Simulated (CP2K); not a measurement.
**HCl (SMILES Cl) at KT2/TZVPP-MOLOPT-PBE-ae (ngrids 4)**

Aim: the energy change on altering one bond length of HCl at KT2/TZVPP-MOLOPT-PBE-ae (ngrids 4), from 2 runs. 

The calculation is run with CP2K 2026.2.

5 further runs of the same task are left out: 2 that didn't finish, 3 set aside as unsound or not needed. Runs told in other sessions of the task aren't counted.

## (1) The molecule

HCl: 2 atoms, total charge 0, spin state singlet. As SMILES, `Cl`. Geometry: relaxed at PBE0-D4/def2-TZVP.

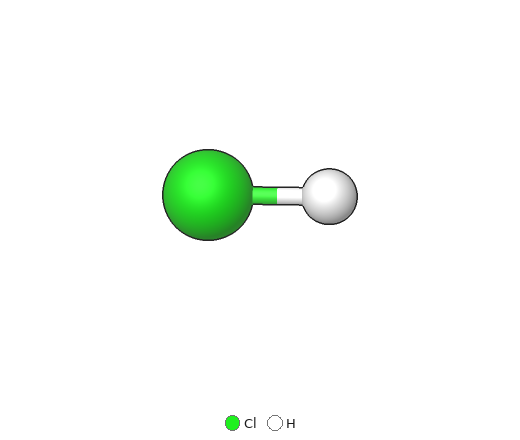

The structure, seen from a chosen angle (chlorine green, hydrogen white).

## (2) A single-point energy at KT2/TZVPP-MOLOPT-PBE-ae (ngrids 4)

Input file calc.inp:

```
&FORCE_EVAL
  METHOD Quickstep
  &DFT
    BASIS_SET_FILE_NAME BASIS_MOLOPT_UZH
    POTENTIAL_FILE_NAME POTENTIAL
    &QS
      METHOD GAPW
      EPS_DEFAULT 1.0E-10
    &END
    &MGRID
      CUTOFF 250
      REL_CUTOFF 60
      NGRIDS 4
    &END
    &POISSON
      PERIODIC NONE
      POISSON_SOLVER WAVELET
    &END
    &SCF
      SCF_GUESS ATOMIC
      EPS_SCF 1.0E-07
      MAX_SCF 100
      ADDED_MOS 10
      &DIAGONALIZATION
        ALGORITHM STANDARD
      &END
      &MIXING
        METHOD DIRECT_P_MIXING
        ALPHA 0.4
      &END
    &END
    &XC
      &XC_FUNCTIONAL
        &GGA_XC_KT2
        &END
      &END
    &END
    &PRINT
      &MOMENTS
        PERIODIC F
        REFERENCE COM
        MAX_MOMENT 1
      &END
      &MO ON
        ENERGIES T
        OCCUPATION_NUMBERS T
        NDIGITS 6
        &EACH
          QS_SCF 0
        &END
        ADD_LAST NUMERIC
      &END
      &HIRSHFELD OFF
      &END
    &END
  &END
  &SUBSYS
    &CELL
      ABC 8.1 8.1 8.1
      PERIODIC NONE
    &END
    &COORD
      Cl     4.596000     3.871500     4.330800
      H      3.504000     4.228500     3.769200
    &END
    &KIND Cl
      BASIS_SET TZVPP-MOLOPT-PBE-ae
      POTENTIAL ALL
    &END
    &KIND H
      BASIS_SET TZVPP-MOLOPT-PBE-ae
      POTENTIAL ALL
    &END
  &END
&END
&GLOBAL
  PROJECT_NAME calc
  RUN_TYPE ENERGY
  PRINT_LEVEL MEDIUM
&END
```

Launch:

```bash
$ OMP_NUM_THREADS=1 cp2k.psmp -i calc.inp > calc.out 2>&1
```

Log:

```text
CP2K| version string:                                       CP2K version 2026.2
[...]
 GLOBAL| Method name                                                        CP2K
[...]
 GLOBAL| Run type                                                         ENERGY
[...]
 DFT| Spin restricted Kohn-Sham (RKS) calculation                            RKS
 DFT| Multiplicity                                                             1
[...]
 DFT| Charge                                                                   0
[...]
 FUNCTIONAL| GGA_XC_KT2:
[...]
 QS| Method:                                                                GAPW
[...]
 QS| Density cutoff [a.u.]:                                                125.0
[...]
 QS| Relative density cutoff [a.u.]:                                        30.0
[...]
                             - Atoms:                                          2
[...]
                             - Spherical basis functions:                     56
[...]
 Number of electrons:                                                         18
[...]
     1 P_Mix/Diag. 0.40E+00    0.7     0.57907734      -464.2081653251 -4.64E+02
[...]
    13 DIIS/Diag.  0.19E-07    0.6     5.2133E-09      -464.1908981813  4.55E-13
  *** SCF run converged in    13 steps ***
[...]
  Overlap energy of the core charge distribution:               0.00000082633930
  Self energy of the core charge distribution:               -200.25290035557865
  Core Hamiltonian energy:                                   -265.38061864079606
  Hartree energy:                                              50.32130470092055
  Exchange-correlation energy:                                 -5.39431555195130
[...]
                     Mulliken Population Analysis
 #  Atom  Element  Kind  Atomic population                           Net charge
       1     Cl       1         17.245183                             -0.245183
       2     H        2          0.754817                              0.245183
 # Total charge                             18.000000                  0.000000
[...]
  Dipole moment [Debye]
    X= -0.9724417E+00 Y=  0.3179224E+00 Z= -0.5001240E+00  Total=      1.1387895
 ENERGY| Total FORCE_EVAL ( QS ) energy [hartree]           -464.190898181321188
[...]
```

It took 8.1 s on 1 thread of Arm Neoverse V1, shared host; peak memory 0.33 GiB.

## (3) The distorted shape, same level

Input file calc.inp:

```
&FORCE_EVAL
   METHOD QS
   &DFT
      BASIS_SET_FILE_NAME BASIS_MOLOPT_UZH
      POTENTIAL_FILE_NAME POTENTIAL
      &QS
         METHOD GAPW
         EPS_DEFAULT 1.0E-10
      &END QS
      &MGRID
         CUTOFF 250
         REL_CUTOFF 60
         NGRIDS 4
      &END MGRID
      &POISSON
         PERIODIC NONE
         POISSON_SOLVER WAVELET
      &END POISSON
      &SCF
         SCF_GUESS ATOMIC
         EPS_SCF 1.0E-07
         MAX_SCF 100
         ADDED_MOS 10
         &DIAGONALIZATION
            ALGORITHM STANDARD
         &END DIAGONALIZATION
         &MIXING
            METHOD DIRECT_P_MIXING
            ALPHA 0.4
         &END MIXING
      &END SCF
      &XC
         &XC_FUNCTIONAL
            &GGA_XC_KT2
            &END GGA_XC_KT2
         &END XC_FUNCTIONAL
      &END XC
      &PRINT
         &MOMENTS
            PERIODIC F
            REFERENCE COM
            MAX_MOMENT 1
         &END MOMENTS
         &MO ON
            ENERGIES T
            OCCUPATION_NUMBERS T
            NDIGITS 6
            &EACH
               QS_SCF 0
            &END EACH
            ADD_LAST NUMERIC
         &END MO
         &HIRSHFELD OFF
         &END HIRSHFELD
      &END PRINT
   &END DFT
   &SUBSYS
      &CELL
         ABC 8.1 8.1 8.1
         PERIODIC NONE
      &END CELL
      &COORD
         Cl     4.594066     3.872040     4.302232
         H      3.505934     4.227960     3.797768
      &END COORD
      &KIND Cl
         BASIS_SET TZVPP-MOLOPT-PBE-ae
         POTENTIAL ALL
      &END KIND
      &KIND H
         BASIS_SET TZVPP-MOLOPT-PBE-ae
         POTENTIAL ALL
      &END KIND
   &END SUBSYS
&END FORCE_EVAL

&GLOBAL
   PROJECT_NAME calc
   RUN_TYPE ENERGY
   PRINT_LEVEL MEDIUM
&END GLOBAL
```

Launch:

```bash
$ OMP_NUM_THREADS=1 cp2k.psmp -i calc.inp -o calc.out
```

Log:

```text
CP2K| version string:                                       CP2K version 2026.2
[...]
 GLOBAL| Method name                                                        CP2K
[...]
 GLOBAL| Run type                                                         ENERGY
[...]
 DFT| Spin restricted Kohn-Sham (RKS) calculation                            RKS
 DFT| Multiplicity                                                             1
[...]
 DFT| Charge                                                                   0
[...]
 FUNCTIONAL| GGA_XC_KT2:
[...]
 QS| Method:                                                                GAPW
[...]
 QS| Density cutoff [a.u.]:                                                125.0
[...]
 QS| Relative density cutoff [a.u.]:                                        30.0
[...]
                             - Atoms:                                          2
[...]
                             - Spherical basis functions:                     56
[...]
 Number of electrons:                                                         18
[...]
     1 P_Mix/Diag. 0.40E+00    0.7     0.57991851      -464.2203361764 -4.64E+02
[...]
    13 DIIS/Diag.  0.11E-07    0.5     3.5542E-09      -464.1906242843 -2.16E-12
  *** SCF run converged in    13 steps ***
[...]
  Overlap energy of the core charge distribution:               0.00000157348161
  Self energy of the core charge distribution:               -200.25290035557865
  Core Hamiltonian energy:                                   -265.35625884388293
  Hartree energy:                                              50.30173649819886
  Exchange-correlation energy:                                 -5.40368434869206
[...]
                     Mulliken Population Analysis
 #  Atom  Element  Kind  Atomic population                           Net charge
       1     Cl       1         17.232861                             -0.232861
       2     H        2          0.767139                              0.232861
 # Total charge                             18.000000                 -0.000000
[...]
  Dipole moment [Debye]
    X= -0.9656795E+00 Y=  0.3158758E+00 Z= -0.4476956E+00  Total=      1.1102908
 ENERGY| Total FORCE_EVAL ( QS ) energy [hartree]           -464.190624284261503
[...]
```

Wall time 8.1 s (1 thread of Arm Neoverse V1, shared host); peak memory 0.33 GiB.

## (4) What came out

Level: KT2/TZVPP-MOLOPT-PBE-ae (ngrids 4).

```
                                                          quantity          value
                                         first shape: total energy  -464.19090 Eh
                                        first shape: dipole moment         1.14 D
                                          first shape: HOMO energy       -8.01 eV
                                          first shape: LUMO energy       -0.69 eV
                                        first shape: HOMO–LUMO gap        7.32 eV
                                     distorted shape: total energy  -464.19062 Eh
                                    distorted shape: dipole moment         1.11 D
                                      distorted shape: HOMO energy       -8.03 eV
                                      distorted shape: LUMO energy       -0.47 eV
                                    distorted shape: HOMO–LUMO gap        7.56 eV
energy change with the Cl1–H2 bond shortened from 1.279 to 1.251 Å       0.007 eV
```

**Reading.** With the Cl1–H2 bond shortened from 1.279 to 1.251 Å the energy rises by 0.01 eV (0.7 kJ/mol). The first shape isn't relaxed at this level, so the change isn't measured from a minimum.
